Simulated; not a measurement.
```xyz
8
charge 0, multiplicity 2
C    -1.5778    0.5123   -1.0481
Si   -0.0399    0.6044   -0.4092
C     0.7140   -0.6469    0.7431
H    -2.5592    0.4905   -1.4805
H     0.8487    1.7428   -0.7423
H     0.9898   -0.1781    1.6909
H     1.6198   -1.0740    0.3057
H     0.0046   -1.4511    0.9404
```

What structure does this define?

The molecule is C₂H₅Si. Its SMILES string is `[H]/[C]=[SiH]/C`. It has no ring. Among its groups: Si–H bond. This geometry has Cs symmetry. It is an open-shell species. Coordination: 1 C linear; 1 Si trigonal planar; 1 C tetrahedral.

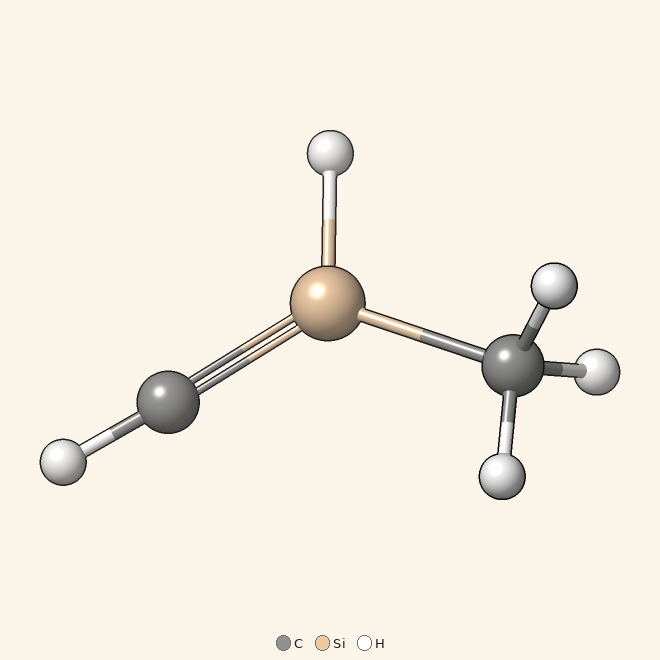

Source: calculation with the program.

Cost: a run of the PBE-D4/def2-TZVPP calculation behind this (8 atoms in its input) needed 7 s on 2 threads of Intel Xeon Platinum 8259CL. The host was shared with other jobs. The program was a development build.
